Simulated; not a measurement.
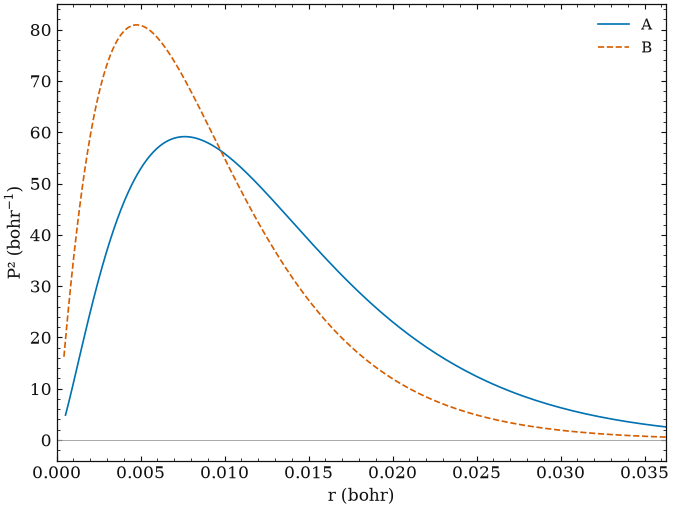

Two nuclei with the same 6 electrons, [He] 2s2 2p2 (high spin), were computed: Am⁸⁹⁺; Mc¹⁰⁹⁺. Method: scalar-relativistic Kohn-Sham, PBE, spin-polarised, spherical densities, point nucleus; computed with the in-house radial solver.

The plot shows P² of the 1s up orbital in both runs (large components where relativistic).

Which curve belongs to which run?

Answer. A is Am⁸⁹⁺ (⟨r⟩ = 0.0130 bohr, eigenvalue −137.3 keV); B is Mc¹⁰⁹⁺ (⟨r⟩ = 0.00916 bohr, eigenvalue −225.6 keV). The larger nuclear charge pulls the orbital in.

Of two timed runs behind this, the shorter needed 0.1 s of wall time and the longer 0.11 s, on one thread (processor not recorded).
